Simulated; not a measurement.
**Run report: HfH2S2Cl2, molecular dynamics (part 2 of 2)**

HfH2S2Cl2, SMILES [SH][Hf]([SH])([Cl])[Cl]; RKS r2SCAN-rvv10/def2-SVP. The geometry comes from this level: PBE0-D4/def2-TZVP.

Geometry of the input (Å):
```
S  0.1474  1.8462  1.4523
Hf 0.1729  0.2177  -0.3265
S  0.4177  -1.9107  0.7940
Cl 1.9984  0.6249  -1.7094
Cl -1.8371  0.2247  -1.5059
H  -1.1572  1.5725  1.6651
H  0.2579  -2.5752  -0.3695
```

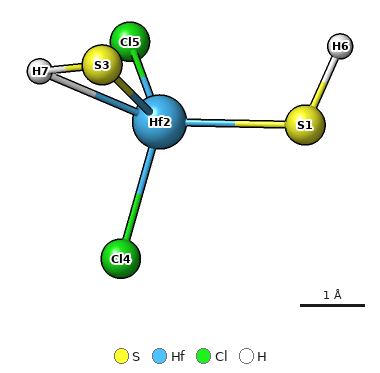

*The geometry at step 19 of the log (ball-and-stick view, seen at a tilt; atoms are numbered from 1 in the order of the input).*

### Trajectory as extended XYZ, continued
```
7
Properties=species:S:1:pos:R:3:forces:R:3 step=8 time_fs=8.0 energy=-48042.04318 temperature=887.4
S     0.1732    1.8119    1.4226    0.2919   0.6689   0.4500
Hf    0.1605    0.2172   -0.3438   -0.4532  -0.7761   1.1884
S     0.4765   -1.9070    0.8337   -0.6066   0.1047  -2.7181
Cl    1.9912    0.6151   -1.6356    0.9823   0.2673  -0.7270
Cl   -1.8451    0.2494   -1.5030   -0.5230  -0.0561  -0.3285
H    -1.0595    1.6912    1.9587   -0.1470  -0.1514  -0.1075
H     0.1908   -2.1645   -0.6207    0.4556  -0.0573   2.2427
7
Properties=species:S:1:pos:R:3:forces:R:3 step=9 time_fs=9.0 energy=-48041.97220 temperature=779.5
S     0.1760    1.8082    1.4196    0.7002   0.7550   0.3016
Hf    0.1589    0.2170   -0.3457   -0.5031  -0.8371   1.2802
S     0.4835   -1.9060    0.8376   -0.6572   0.1849  -2.8597
Cl    1.9913    0.6141   -1.6271    1.0597   0.2922  -0.7841
Cl   -1.8466    0.2524   -1.5029   -0.5432  -0.0593  -0.3453
H    -1.0280    1.7043    1.9838   -0.5439  -0.1973   0.0654
H     0.1876   -2.1312   -0.6327    0.4874  -0.1384   2.3418
7
Properties=species:S:1:pos:R:3:forces:R:3 step=10 time_fs=10.0 energy=-48041.95250 temperature=749.1
S     0.1789    1.8047    1.4167    0.9570   0.8164   0.1958
Hf    0.1572    0.2168   -0.3476   -0.5514  -0.8672   1.3731
S     0.4903   -1.9050    0.8406   -0.6624   0.2913  -2.7739
Cl    1.9916    0.6132   -1.6188    1.1305   0.3143  -0.8361
Cl   -1.8483    0.2554   -1.5030   -0.5590  -0.0644  -0.3595
H    -1.0018    1.7156    2.0097   -0.7889  -0.2235   0.1878
H     0.1890   -2.0992   -0.6223    0.4742  -0.2669   2.2128
7
Properties=species:S:1:pos:R:3:forces:R:3 step=11 time_fs=11.0 energy=-48041.98077 temperature=790.2
S     0.1822    1.8015    1.4138    0.9762   0.8530   0.1945
Hf    0.1556    0.2165   -0.3494   -0.5978  -0.8684   1.4657
S     0.4970   -1.9038    0.8427   -0.6128   0.4166  -2.4291
Cl    1.9923    0.6124   -1.6107    1.1940   0.3335  -0.8826
Cl   -1.8502    0.2584   -1.5031   -0.5708  -0.0713  -0.3712
H    -0.9831    1.7248    2.0373   -0.7957  -0.2297   0.1974
H     0.1950   -2.0698   -0.5907    0.4069  -0.4336   1.8251
7
Properties=species:S:1:pos:R:3:forces:R:3 step=12 time_fs=12.0 energy=-48042.02531 temperature=853.7
S     0.1858    1.7985    1.4111    0.7672   0.8715   0.3163
Hf    0.1538    0.2162   -0.3511   -0.6412  -0.8490   1.5531
S     0.5035   -1.9025    0.8442   -0.4838   0.5620  -1.7274
Cl    1.9933    0.6117   -1.6029    1.2492   0.3499  -0.9229
Cl   -1.8522    0.2614   -1.5034   -0.5792  -0.0796  -0.3802
H    -0.9720    1.7317    2.0668   -0.5738  -0.2227   0.0767
H     0.2048   -2.0445   -0.5416    0.2616  -0.6322   1.0843
7
Properties=species:S:1:pos:R:3:forces:R:3 step=13 time_fs=13.0 energy=-48042.03003 temperature=856.2
S     0.1895    1.7958    1.4084    0.4282   0.8811   0.5241
Hf    0.1521    0.2158   -0.3527   -0.6795  -0.8232   1.6282
S     0.5098   -1.9011    0.8451   -0.2460   0.7298  -0.5598
Cl    1.9946    0.6111   -1.5953    1.2952   0.3638  -0.9562
Cl   -1.8543    0.2643   -1.5038   -0.5847  -0.0881  -0.3867
H    -0.9664    1.7366    2.0970   -0.2224  -0.2114  -0.1352
H     0.2172   -2.0252   -0.4821    0.0092  -0.8518  -0.1144
7
Properties=species:S:1:pos:R:3:forces:R:3 step=14 time_fs=14.0 energy=-48041.95211 temperature=739.1
S     0.1935    1.7934    1.4058    0.0815   0.8879   0.7529
Hf    0.1503    0.2154   -0.3543   -0.7100  -0.8072   1.6842
S     0.5160   -1.8995    0.8458    0.0929   0.9136   1.0043
Cl    1.9962    0.6106   -1.5879    1.3311   0.3754  -0.9823
Cl   -1.8567    0.2673   -1.5043   -0.5880  -0.0960  -0.3912
H    -0.9629    1.7394    2.1260    0.1352  -0.2019  -0.3693
H     0.2296   -2.0141   -0.4237   -0.3427  -1.0717  -1.6986
7
Properties=species:S:1:pos:R:3:forces:R:3 step=15 time_fs=15.0 energy=-48041.83273 temperature=568.2
S     0.1974    1.7912    1.4035   -0.1829   0.8947   0.9446
Hf    0.1485    0.2150   -0.3557   -0.7299  -0.8118   1.7167
S     0.5223   -1.8975    0.8469    0.4109   1.0776   2.4047
Cl    1.9983    0.6101   -1.5808    1.3561   0.3850  -1.0009
Cl   -1.8592    0.2702   -1.5048   -0.5894  -0.1020  -0.3942
H    -0.9582    1.7402    2.1514    0.4079  -0.1961  -0.5635
H     0.2388   -2.0132   -0.3815   -0.6726  -1.2474  -3.1073
7
Properties=species:S:1:pos:R:3:forces:R:3 step=16 time_fs=16.0 energy=-48041.79867 temperature=520.9
S     0.2013    1.7893    1.4015   -0.3198   0.9020   1.0623
Hf    0.1466    0.2145   -0.3571   -0.7374  -0.8393   1.7238
S     0.5287   -1.8953    0.8487    0.4873   1.1429   2.7155
Cl    2.0007    0.6098   -1.5740    1.3700   0.3928  -1.0125
Cl   -1.8618    0.2730   -1.5055   -0.5893  -0.1055  -0.3962
H    -0.9495    1.7392    2.1715    0.5494  -0.1939  -0.6778
H     0.2416   -2.0243   -0.3691   -0.7603  -1.2989  -3.4152
7
Properties=species:S:1:pos:R:3:forces:R:3 step=17 time_fs=17.0 energy=-48041.89248 temperature=654.4
S     0.2051    1.7877    1.3998   -0.3141   0.9094   1.0860
Hf    0.1447    0.2139   -0.3583   -0.7321  -0.8884   1.7057
S     0.5353   -1.8927    0.8513    0.2417   1.0420   1.6731
Cl    2.0034    0.6096   -1.5675    1.3725   0.3986  -1.0169
Cl   -1.8646    0.2759   -1.5063   -0.5875  -0.1063  -0.3971
H    -0.9355    1.7364    2.1850    0.5446  -0.1949  -0.6920
H     0.2370   -2.0478   -0.3893   -0.5250  -1.1604  -2.3589
7
Properties=species:S:1:pos:R:3:forces:R:3 step=18 time_fs=18.0 energy=-48042.00209 temperature=815.9
S     0.2088    1.7863    1.3984   -0.1671   0.9162   1.0062
Hf    0.1428    0.2133   -0.3595   -0.7149  -0.9540   1.6651
S     0.5419   -1.8897    0.8544   -0.1533   0.8027   0.0562
Cl    2.0066    0.6095   -1.5612    1.3630   0.4021  -1.0140
Cl   -1.8676    0.2787   -1.5072   -0.5836  -0.1049  -0.3963
H    -0.9164    1.7316    2.1920    0.3949  -0.1998  -0.5993
H     0.2275   -2.0825   -0.4321   -0.1390  -0.8624  -0.7179
7
Properties=species:S:1:pos:R:3:forces:R:3 step=19 time_fs=19.0 energy=-48042.03277 temperature=866.4
S     0.2125    1.7852    1.3973    0.1046   0.9231   0.8260
Hf    0.1408    0.2127   -0.3606   -0.6875  -1.0234   1.6065
S     0.5485   -1.8866    0.8575   -0.5025   0.5151  -1.3279
Cl    2.0101    0.6095   -1.5552    1.3415   0.4030  -1.0037
Cl   -1.8707    0.2815   -1.5082   -0.5768  -0.1024  -0.3932
H    -0.8934    1.7250    2.1932    0.1174  -0.2099  -0.4068
H     0.2165   -2.1254   -0.4819    0.2033  -0.5054   0.6991
7
Properties=species:S:1:pos:R:3:forces:R:3 step=20 time_fs=20.0 energy=-48041.98996 temperature=807.1
S     0.2162    1.7844    1.3965    0.4574   0.9310   0.5724
Hf    0.1387    0.2120   -0.3616   -0.6518  -1.0803   1.5356
S     0.5550   -1.8833    0.8602   -0.7381   0.2465  -2.2243
Cl    2.0140    0.6096   -1.5495    1.3082   0.4008  -0.9860
Cl   -1.8740    0.2843   -1.5093   -0.5663  -0.0999  -0.3870
H    -0.8693    1.7163    2.1906   -0.2433  -0.2267  -0.1445
H     0.2076   -2.1732   -0.5250    0.4338  -0.1715   1.6339
7
Properties=species:S:1:pos:R:3:forces:R:3 step=21 time_fs=21.0 energy=-48041.92547 temperature=713.6
S     0.2200    1.7839    1.3958    0.8076   0.9395   0.3068
Hf    0.1367    0.2112   -0.3625   -0.6093  -1.1118   1.4583
S     0.5612   -1.8799    0.8623   -0.8725   0.0211  -2.7029
Cl    2.0182    0.6098   -1.5441    1.2634   0.3954  -0.9617
Cl   -1.8774    0.2870   -1.5106   -0.5517  -0.0984  -0.3777
H    -0.8476    1.7055    2.1865   -0.6025  -0.2488   0.1247
H     0.2028   -2.2227   -0.5524    0.5649   0.1029   2.1525
7
Properties=species:S:1:pos:R:3:forces:R:3 step=22 time_fs=22.0 energy=-48041.88979 temperature=662.5
S     0.2241    1.7836    1.3953    1.0411   0.9427   0.1178
Hf    0.1346    0.2104   -0.3633   -0.5612  -1.1124   1.3782
S     0.5672   -1.8765    0.8635   -0.9333  -0.1580  -2.8851
Cl    2.0228    0.6102   -1.5389    1.2081   0.3869  -0.9312
Cl   -1.8810    0.2898   -1.5119   -0.5329  -0.0985  -0.3654
H    -0.8315    1.6923    2.1836   -0.8453  -0.2690   0.3119
H     0.2034   -2.2712   -0.5593    0.6235   0.3084   2.3736
7
Properties=species:S:1:pos:R:3:forces:R:3 step=23 time_fs=23.0 energy=-48041.91404 temperature=701.5
S     0.2285    1.7837    1.3947    1.0627   0.9291   0.0815
Hf    0.1325    0.2095   -0.3641   -0.5084  -1.0822   1.2969
S     0.5729   -1.8731    0.8639   -0.9362  -0.2870  -2.8408
Cl    2.0278    0.6106   -1.5339    1.1431   0.3755  -0.8952
Cl   -1.8848    0.2924   -1.5133   -0.5100  -0.1005  -0.3503
H    -0.8236    1.6764    2.1838   -0.8762  -0.2751   0.3412
H     0.2099   -2.3169   -0.5435    0.6251   0.4401   2.3667
7
Properties=species:S:1:pos:R:3:forces:R:3 step=24 time_fs=24.0 energy=-48042.00059 temperature=834.0
S     0.2332    1.7840    1.3942    0.8584   0.8880   0.2112
Hf    0.1303    0.2085   -0.3648   -0.4519  -1.0244   1.2132
S     0.5783   -1.8698    0.8634   -0.8798  -0.3446  -2.5697
Cl    2.0330    0.6111   -1.5292    1.0691   0.3616  -0.8543
Cl   -1.8887    0.2951   -1.5149   -0.4833  -0.1039  -0.3327
H    -0.8240    1.6580    2.1872   -0.6810  -0.2561   0.1998
H     0.2225   -2.3583   -0.5049    0.5684   0.4794   2.1325
7
Properties=species:S:1:pos:R:3:forces:R:3 step=25 time_fs=25.0 energy=-48042.12009 temperature=1015.3
S     0.2382    1.7846    1.3938    0.5048   0.8171   0.4477
Hf    0.1281    0.2075   -0.3654   -0.3921  -0.9448   1.1244
S     0.5835   -1.8666    0.8622   -0.7449  -0.2786  -2.0054
Cl    2.0385    0.6118   -1.5247    0.9870   0.3455  -0.8091
Cl   -1.8927    0.2978   -1.5165   -0.4527  -0.1081  -0.3128
H    -0.8310    1.6370    2.1925   -0.3370  -0.2099  -0.0523
H     0.2405   -2.3952   -0.4460    0.4349   0.3788   1.6074
7
Properties=species:S:1:pos:R:3:forces:R:3 step=26 time_fs=26.0 energy=-48042.21814 temperature=1163.0
S     0.2433    1.7854    1.3935    0.1168   0.7241   0.7020
Hf    0.1259    0.2065   -0.3660   -0.3293  -0.8517   1.0266
S     0.5884   -1.8635    0.8603   -0.5034   0.0015  -1.0489
Cl    2.0443    0.6125   -1.5204    0.8972   0.3277  -0.7602
Cl   -1.8969    0.3004   -1.5182   -0.4183  -0.1119  -0.2907
H    -0.8412    1.6141    2.1973    0.0400  -0.1450  -0.3243
H     0.2627   -2.4285   -0.3715    0.1970   0.0553   0.6955
7
Properties=species:S:1:pos:R:3:forces:R:3 step=27 time_fs=27.0 energy=-48042.23792 temperature=1194.9
S     0.2485    1.7864    1.3934   -0.2113   0.6222   0.9022
Hf    0.1237    0.2054   -0.3665   -0.2633  -0.7561   0.9166
S     0.5932   -1.8604    0.8582   -0.1502   0.5801   0.3052
Cl    2.0504    0.6133   -1.5164    0.8004   0.3086  -0.7082
Cl   -1.9011    0.3030   -1.5200   -0.3803  -0.1142  -0.2667
H    -0.8510    1.5897    2.1990    0.3548  -0.0750  -0.5426
H     0.2868   -2.4613   -0.2903   -0.1500  -0.5657  -0.6064
7
Properties=species:S:1:pos:R:3:forces:R:3 step=28 time_fs=28.0 energy=-48042.17713 temperature=1113.7
S     0.2537    1.7877    1.3935   -0.4273   0.5246   1.0102
Hf    0.1214    0.2042   -0.3669   -0.1936  -0.6692   0.7930
S     0.5980   -1.8572    0.8561    0.2247   1.3616   1.7067
Cl    2.0567    0.6142   -1.5125    0.6977   0.2890  -0.6540
Cl   -1.9055    0.3055   -1.5218   -0.3394  -0.1140  -0.2411
H    -0.8574    1.5646    2.1955    0.5542  -0.0130  -0.6674
H     0.3095   -2.4996   -0.2149   -0.5163  -1.3790  -1.9474
7
Properties=species:S:1:pos:R:3:forces:R:3 step=29 time_fs=29.0 energy=-48042.13539 temperature=1061.9
S     0.2587    1.7891    1.3940   -0.5102   0.4426   1.0142
Hf    0.1192    0.2031   -0.3674   -0.1199  -0.5976   0.6584
S     0.6028   -1.8535    0.8545    0.4122   1.8694   2.3822
Cl    2.0632    0.6152   -1.5088    0.5911   0.2690  -0.5988
Cl   -1.9100    0.3081   -1.5238   -0.2967  -0.1112  -0.2145
H    -0.8586    1.5393    2.1856    0.6170   0.0295  -0.6858
H     0.3272   -2.5511   -0.1580   -0.6935  -1.9017  -2.5557
7
Properties=species:S:1:pos:R:3:forces:R:3 step=30 time_fs=30.0 energy=-48042.20039 temperature=1156.1
S     0.2635    1.7906    1.3948   -0.4566   0.3858   0.9163
Hf    0.1169    0.2019   -0.3678   -0.0420  -0.5399   0.5180
S     0.6077   -1.8492    0.8536    0.2816   1.5725   1.8781
Cl    2.0698    0.6163   -1.5052    0.4822   0.2489  -0.5436
Cl   -1.9145    0.3106   -1.5258   -0.2533  -0.1067  -0.1875
H    -0.8538    1.5143    2.1692    0.5396   0.0432  -0.6003
H     0.3384   -2.6209   -0.1255   -0.5515  -1.6040  -1.9811
```

### Summary

```csv
quantity,value
outcome,finished
mean temperature over the second half,866 K
trajectory,"30 steps, 30 fs"
ensemble,nvt_nose_hoover
temperature in the input,1500 K
time step,1 fs
potential energy (last step),−48042.2004 eV
SCF solution under orbital rotations (last step),stable
largest force (length of the vector) (last step),2.608 eV/Å
dipole moment (last step),1.37 D
hardware,"4 threads of Arm Neoverse V2, 23 GiB of memory available, shared host"
wall time,2.9 min (CPU time 11 min)
peak memory,0.46 GiB
```

### Remarks

So short a trajectory is not equilibrated. The mean temperature stays far from the 1500 K of the thermostat over the second half: the run isn't equilibrated.
